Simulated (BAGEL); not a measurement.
# GaH3 (SMILES [GaH3]): HF/6-31G(d) (density fitting with qzvpp-jkfit, spherical functions)

Aim: the vertical electron affinity of GaH3 at HF/6-31G* (density fitting with qzvpp-jkfit, spherical functions), from 2 runs. 

The calculation is run with BAGEL 1.2.2.

8 further runs of the same task are left out: 4 that didn't finish, 4 set aside as unsound or not needed.

## 1. The structure to begin with

GaH3: 4 atoms, total charge 0, spin state singlet. SMILES: `[GaH3]`. The shape is that of a PBE0-D4/def2-TZVP optimisation.

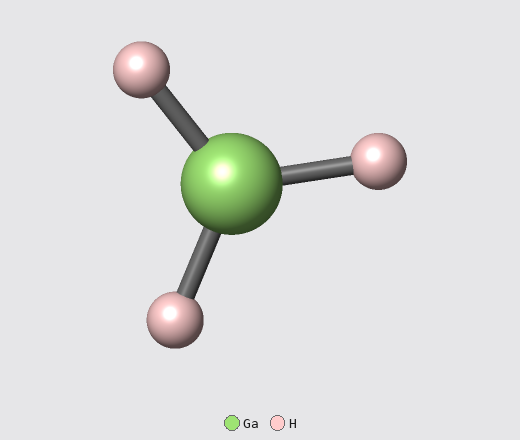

Viewed from a chosen angle; gallium green, hydrogen pink.

## 2. A single-point energy at HF/6-31G(d) (density fitting with qzvpp-jkfit, spherical functions)

Input file input.json:

```json
{ "bagel": [

{
  "title": "molecule",
  "basis": "6-31gs.json",
  "df_basis": "qzvpp-jkfit",
  "angstrom": true,
  "geometry": [
    { "atom": "Ga", "xyz": [    0.013400,   -0.014900,   -0.004600 ] },
    { "atom": "H", "xyz": [    1.252400,    0.343800,    0.887700 ] },
    { "atom": "H", "xyz": [   -0.552100,   -1.477800,   -0.009700 ] },
    { "atom": "H", "xyz": [   -0.658400,    1.088700,   -0.893700 ] }
  ]
},
{
  "title": "hf"
},
{
  "title": "print",
  "file": "orbitals.molden",
  "orbitals": true
}

]}
```

The basis set 6-31G* is read from a file made from the Basis Set Exchange's data (not shown).

Started as:

```bash
$ BAGEL_NUM_THREADS=1 BAGEL input.json > input.out
```

The program printed:

```text
* using 1 threads per process

  ===============================================================
  ===============================================================

  *** Geometry ***

  { "atom" : "Ga", "xyz" : [      0.025322,     -0.028157,     -0.008693 ] },
  { "atom" : "H", "xyz" : [      2.366693,      0.649688,      1.677510 ] },
  { "atom" : "H", "xyz" : [     -1.043318,     -2.792637,     -0.018330 ] },
  { "atom" : "H", "xyz" : [     -1.244196,      2.057345,     -1.688848 ] },

  Number of auxiliary basis functions:      320

  Since a DF basis is specified, we compute 2- and 3-index integrals:
    o Being stored without compression. Storage requirement is 0.004 GB

  Number of basis functions:       38
  Number of electrons      :       34

    * METHOD: MOLECULE                             0.07

  *** RHF ***

  === Nuclear Repulsion ===
    31.9625584112

      * DIIS with orbital gradients will be used.

  === RHF iteration (6-31gs.json) ===
      0      -1924.64833543          0.01063717           0.01
      1      -1924.66826408          0.00674952           0.01
      2      -1924.67164094          0.00109663           0.01
      3      -1924.67205227          0.00008454           0.01
      4      -1924.67205355          0.00001235           0.01
      5      -1924.67205359          0.00000113           0.01
      6      -1924.67205359          0.00000013           0.01
      7      -1924.67205359          0.00000001           0.01
      8      -1924.67205359          0.00000000           0.01
    * SCF iteration converged.

    * Permanent dipole moment:
           (    0.000951,    -0.000335,    -0.001023) a.u.

    * METHOD: HF                                   0.16

    * METHOD: PRINT                                0.00

  ===============================================================
```

Run time: 0.38 s. Hardware: 1 thread of Arm Neoverse V2, shared host; peak memory 0.083 GiB.

## 3. The doublet anion, same level

Input file calc.json:

```json
{ "bagel": [

{
  "title": "molecule",
  "basis": "6-31gs.json",
  "df_basis": "qzvpp-jkfit",
  "angstrom": "true",
  "geometry": [
    { "atom": "Ga", "xyz": [       0.013400,      -0.014900,      -0.004600 ] },
    { "atom": "H", "xyz": [       1.252400,       0.343800,       0.887700 ] },
    { "atom": "H", "xyz": [      -0.552100,      -1.477800,      -0.009700 ] },
    { "atom": "H", "xyz": [      -0.658400,       1.088700,      -0.893700 ] }
  ]
},

{ "title": "uhf", "charge": -1, "nopen": 1 },

{ "title": "print", "file": "orbitals.molden", "orbitals": "true" }

]}
```

The basis set 6-31G* is read from a file made from the Basis Set Exchange's data (not shown).

Started as:

```bash
$ BAGEL_NUM_THREADS=1 BAGEL calc.json > calc.out
```

The program printed:

```text
* using 1 threads per process

  ===============================================================
  ===============================================================

  *** Geometry ***

  { "atom" : "Ga", "xyz" : [      0.025322,     -0.028157,     -0.008693 ] },
  { "atom" : "H", "xyz" : [      2.366693,      0.649688,      1.677510 ] },
  { "atom" : "H", "xyz" : [     -1.043318,     -2.792637,     -0.018330 ] },
  { "atom" : "H", "xyz" : [     -1.244196,      2.057345,     -1.688848 ] },

  Number of auxiliary basis functions:      320

  Since a DF basis is specified, we compute 2- and 3-index integrals:
    o Being stored without compression. Storage requirement is 0.004 GB

  Number of basis functions:       38
  Number of electrons      :       34

    * METHOD: MOLECULE                             0.07

  *** Open-shell HF ***

  === Nuclear Repulsion ===
    31.9625584112

      * DIIS with orbital gradients will be used.

  === UHF iteration (6-31gs.json) ===
      0      -1924.63032735          0.01842081           0.02
      1      -1924.64864210          0.00926160           0.02
      2      -1924.65076037          0.00647482           0.02
      3      -1924.65151895          0.00055194           0.02
      4      -1924.65166706          0.00004939           0.02
      5      -1924.65170143          0.00002565           0.02
      6      -1924.65171651          0.00000537           0.02
      7      -1924.65171695          0.00000080           0.02
      8      -1924.65171696          0.00000026           0.02
      9      -1924.65171696          0.00000009           0.02
     10      -1924.65171696          0.00000004           0.02
     11      -1924.65171696          0.00000000           0.02
    * SCF iteration converged.

    * S^2 (UHF) is 0.7622

    * Permanent dipole moment:
           (   -0.000896,     0.000372,     0.001272) a.u.

    * METHOD: UHF                                  0.30

    * METHOD: PRINT                                0.00

  ===============================================================
```

Run time: 0.52 s. Hardware: 1 thread of Arm Neoverse V2, shared host; peak memory 0.083 GiB.

## 4. Outcome

Level: HF/6-31G* (density fitting with qzvpp-jkfit, spherical functions).

```
                                         quantity           value
                       singlet GaH3: total energy  -1924.67205 Eh
                      singlet GaH3: dipole moment          0.00 D
                        singlet GaH3: HOMO energy       -11.65 eV
                        singlet GaH3: LUMO energy         0.82 eV
                      singlet GaH3: HOMO–LUMO gap        12.47 eV
                      doublet anion: total energy  -1924.65172 Eh
                              doublet anion: ⟨S²⟩           0.762
vertical electron affinity (to the doublet anion)       -0.553 eV
```

What this shows: The anion lies 0.55 eV (12.8 kcal/mol) above the neutral: the electron isn't bound at this level, and such a value depends on the basis. Without diffuse functions anions come out too high. Hartree–Fock misses the correlation that binds many anions.
